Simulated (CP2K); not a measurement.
**PBE/DZVP-MOLOPT-SR-GTH (core potential) run of C4H8 (methylcyclopropane)**

Aim: the vertical singlet–triplet gap of C4H8 (methylcyclopropane) at PBE/DZVP-MOLOPT-SR-GTH (core potential), from 2 runs. 

The results are computed with CP2K 2026.2.

**1. Starting point**

The species is C4H8 (12 atoms), meant as a singlet with charge 0. As SMILES, `CC1CC1`. The coordinates come from a PBE0-D4/def2-TZVP relaxation.

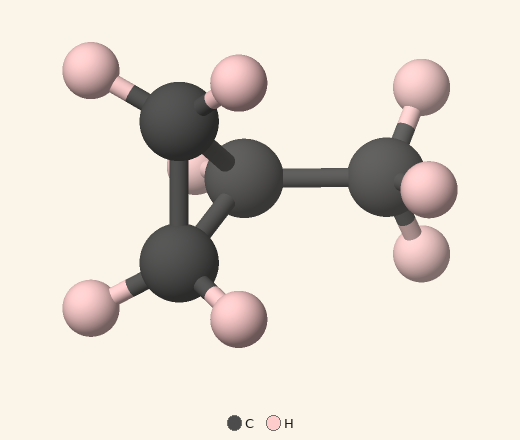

Viewed from a chosen angle; carbon dark grey, hydrogen pink.

**2. The energy at PBE/DZVP-MOLOPT-SR-GTH (core potential)**

Contents of mol.inp:

```
&global
  project mol
  run_type ENERGY
  print_level MEDIUM
&end global
&force_eval
  method QUICKSTEP
  &dft
    basis_set_file_name BASIS_MOLOPT
    potential_file_name GTH_POTENTIALS
    # Quickstep
    &qs
      method GPW
      eps_default 1.0E-10
    &end qs
    # plane-wave cutoff in Ry
    &mgrid
      cutoff 400
      rel_cutoff 50
      ngrids 4
    &end mgrid
    &poisson
      periodic NONE
      poisson_solver MULTIPOLE
    &end poisson
    &scf
      scf_guess ATOMIC
      eps_scf 1.0E-06
      max_scf 50
      &ot
        minimizer DIIS
        preconditioner FULL_ALL
      &end ot
      &outer_scf
        eps_scf 1.0E-06
        max_scf 8
      &end outer_scf
    &end scf
    # functional
    &xc
      &xc_functional PBE
      &end xc_functional
    &end xc
    # extra output
    &print
      &moments
        periodic F
        reference COM
        max_moment 1
      &end moments
      &mo_cubes
        nlumo 5
        nhomo -1
        write_cube F
      &end mo_cubes
      &hirshfeld OFF
      &end hirshfeld
    &end print
  &end dft
  # atoms, cell and kinds
  &subsys
    # box in angstrom
    &cell
      abc 10.5 11.1 10
      periodic NONE
    &end cell
    &coord
      C     -0.930100     1.036200    -0.440400
      C     -0.402900    -0.134500     0.337700
      C      1.045700    -0.195600     0.710600
      C      0.495500    -1.131900    -0.325100
      H     -1.829400     0.769600    -1.002800
      H     -1.181000     1.872900     0.217600
      H     -0.184100     1.390700    -1.157200
      H     -1.092100    -0.541300     1.071500
      H      1.317400    -0.603500     1.676300
      H      1.683100     0.612900     0.371600
      H      0.763100    -0.952500    -1.360100
      H      0.391900    -2.178100    -0.065700
    &end coord
    &topology
      &center_coordinates
      &end center_coordinates
    &end topology
    &kind C
      basis_set DZVP-MOLOPT-SR-GTH-q4
      potential GTH-PBE-q4
    &end kind
    &kind H
      basis_set DZVP-MOLOPT-SR-GTH-q1
      potential GTH-PBE-q1
    &end kind
  &end subsys
&end force_eval
```

On the command line:

```
$ OMP_NUM_THREADS=1 cp2k.psmp mol.inp > mol.out
```

What it wrote:

```text
CP2K| version string:                                       CP2K version 2026.2
[...]
 GLOBAL| Method name                                                        CP2K
[...]
 GLOBAL| Run type                                                         ENERGY
[...]
 DFT| Spin restricted Kohn-Sham (RKS) calculation                            RKS
 DFT| Multiplicity                                                             1
[...]
 DFT| Charge                                                                   0
[...]
 FUNCTIONAL| PBE:
 QS| Method:                                                                 GPW
[...]
 QS| Density cutoff [a.u.]:                                                200.0
[...]
 QS| Relative density cutoff [a.u.]:                                        25.0
[...]
                             - Atoms:                                         12
[...]
                             - Spherical basis functions:                     92
[...]
 Number of electrons:                                                         24
[...]
     1 OT DIIS     0.15E+00    1.6     0.17780763       -24.2480346846 -2.42E+01
[...]
    31 OT DIIS     0.15E+00    1.8     0.00000092       -27.4833917918 -1.09E-10
  *** SCF run converged in    31 steps ***
[...]
  Overlap energy of the core charge distribution:               0.00000277011118
  Self energy of the core charge distribution:                -64.62382337801597
  Core Hamiltonian energy:                                     20.91882929545034
  Hartree energy:                                              26.13979633062043
  Exchange-correlation energy:                                 -9.91819680997924
  Total energy:                                               -27.48339179181326
[...]
                     Mulliken Population Analysis
 #  Atom  Element  Kind  Atomic population                           Net charge
       1     C        1          4.291732                             -0.291732
       2     C        1          4.018642                             -0.018642
       3     C        1          4.144882                             -0.144882
       4     C        1          4.144771                             -0.144771
       5     H        2          0.914823                              0.085177
       6     H        2          0.914917                              0.085083
       7     H        2          0.918617                              0.081383
       8     H        2          0.924413                              0.075587
       9     H        2          0.931215                              0.068785
      10     H        2          0.932400                              0.067600
      11     H        2          0.932346                              0.067654
      12     H        2          0.931241                              0.068759
[...]
  Dipole moment [Debye]
    X= -0.1245133E+00 Y=  0.4170573E-01 Z=  0.2540472E-01  Total=      0.1337472
[...]
 HOMO - LUMO gap [eV] :    9.328031
 ENERGY| Total FORCE_EVAL ( QS ) energy [hartree]            -27.483391791813261
[...]
```

Run time: 58 s. Hardware: 1 thread of Arm Neoverse V1, shared host; peak memory 0.87 GiB.

**3. The triplet**

Contents of qs.inp:

```
&global
  project qs
  run_type ENERGY
  print_level MEDIUM
&end global

&force_eval
  method QUICKSTEP
  &dft
    basis_set_file_name BASIS_MOLOPT
    potential_file_name GTH_POTENTIALS
    charge 0
    multiplicity 3
    spin_polarized T
    &qs
      method GPW
      eps_default 1.0E-10
    &end qs
    &mgrid
      cutoff 400
      rel_cutoff 50
      ngrids 4
    &end mgrid
    &poisson
      periodic NONE
      poisson_solver MULTIPOLE
    &end poisson
    &scf
      scf_guess ATOMIC
      eps_scf 1.0E-06
      max_scf 30
      &ot ON
        minimizer DIIS
        preconditioner FULL_SINGLE_INVERSE
      &end ot
      &outer_scf
        eps_scf 1.0E-06
        max_scf 5
      &end outer_scf
    &end scf
    &xc
      &xc_functional PBE
      &end xc_functional
    &end xc
    &print
      &moments
        periodic F
        reference COM
        max_moment 1
      &end moments
      &mo_cubes
        nlumo 1
        nhomo -1
        write_cube F
      &end mo_cubes
      &hirshfeld OFF
      &end hirshfeld
    &end print
  &end dft
  &subsys
    &cell
      abc [angstrom] 10.5 11.1 10
      periodic NONE
    &end cell
    &coord
      C      4.393050     6.738800     4.401500
      C      4.920250     5.568100     5.179600
      C      6.368850     5.507000     5.552500
      C      5.818650     4.570700     4.516800
      H      3.493750     6.472200     3.839100
      H      4.142150     7.575500     5.059500
      H      5.139050     7.093300     3.684700
      H      4.231050     5.161300     5.913400
      H      6.640550     5.099100     6.518200
      H      7.006250     6.315500     5.213500
      H      6.086250     4.750100     3.481800
      H      5.715050     3.524500     4.776200
    &end coord
    &kind C
      basis_set DZVP-MOLOPT-SR-GTH-q4
      potential GTH-PBE-q4
    &end kind
    &kind H
      basis_set DZVP-MOLOPT-SR-GTH-q1
      potential GTH-PBE-q1
    &end kind
  &end subsys
&end force_eval
```

On the command line:

```
$ OMP_NUM_THREADS=1 cp2k.psmp -i qs.inp -o qs.out
```

What it wrote (excerpt; [...] marks lines left out):

```text
CP2K| version string:                                       CP2K version 2026.2
[...]
 GLOBAL| Method name                                                        CP2K
[...]
 GLOBAL| Run type                                                         ENERGY
[...]
 DFT| Spin unrestricted (spin-polarized) Kohn-Sham calculation               UKS
 DFT| Multiplicity                                                             3
[...]
 DFT| Charge                                                                   0
[...]
 FUNCTIONAL| PBE:
 QS| Method:                                                                 GPW
[...]
 QS| Density cutoff [a.u.]:                                                200.0
[...]
 QS| Relative density cutoff [a.u.]:                                        25.0
[...]
                             - Atoms:                                         12
[...]
                             - Spherical basis functions:                     92
[...]
 Number of electrons:                                                         13
[...]
     1 OT DIIS     0.80E-01    2.6     0.07195760       -24.2763399342 -2.43E+01
[...]
    23 OT SD       0.80E-01    3.1     0.00000092       -27.1565946937 -2.80E-09
  *** SCF run converged in    23 steps ***
[...]
  Overlap energy of the core charge distribution:               0.00000277011118
  Self energy of the core charge distribution:                -64.62382337801597
  Core Hamiltonian energy:                                     21.29181917647907
  Hartree energy:                                              26.11286678665691
  Exchange-correlation energy:                                 -9.93746004891221
  Total energy:                                               -27.15659469368102
[...]
                     Mulliken Population Analysis
 #  Atom  Element  Kind  Atomic population (alpha,beta) Net charge  Spin moment
       1     C        1         2.140357     2.127636    -0.267994     0.012721
       2     C        1         2.375229     1.620728     0.004044     0.754501
       3     C        1         2.381909     1.783740    -0.165649     0.598169
       4     C        1         2.303310     1.865970    -0.169280     0.437340
[...]
  Dipole moment [Debye]
    X= -0.6231909E+00 Y=  0.2946017E+00 Z=  0.1045667E+00  Total=      0.6972025
[...]
 HOMO - LUMO gap [eV] :    0.493482
 ENERGY| Total FORCE_EVAL ( QS ) energy [hartree]            -27.156594693681022
[...]
```

It took 5.7 min on 1 thread of Arm Neoverse V1, shared host; peak memory 1.1 GiB.

**4. Outcome**

Level: PBE/DZVP-MOLOPT-SR-GTH (core potential).

| quantity | value |
| --- | --- |
| singlet: total energy | -27.48339 Eh |
| singlet: dipole moment | 0.13 D |
| singlet: HOMO energy | -6.52 eV |
| singlet: LUMO energy | 2.81 eV |
| singlet: HOMO–LUMO gap | 9.33 eV |
| triplet: total energy | -27.15659 Eh |
| triplet: dipole moment | 0.70 D |
| triplet: ⟨S²⟩ | 2.006 |
| vertical energy of the triplet above the singlet | 8.893 eV |

In words: At this shape the triplet lies 8.89 eV (858 kJ/mol) above the singlet.
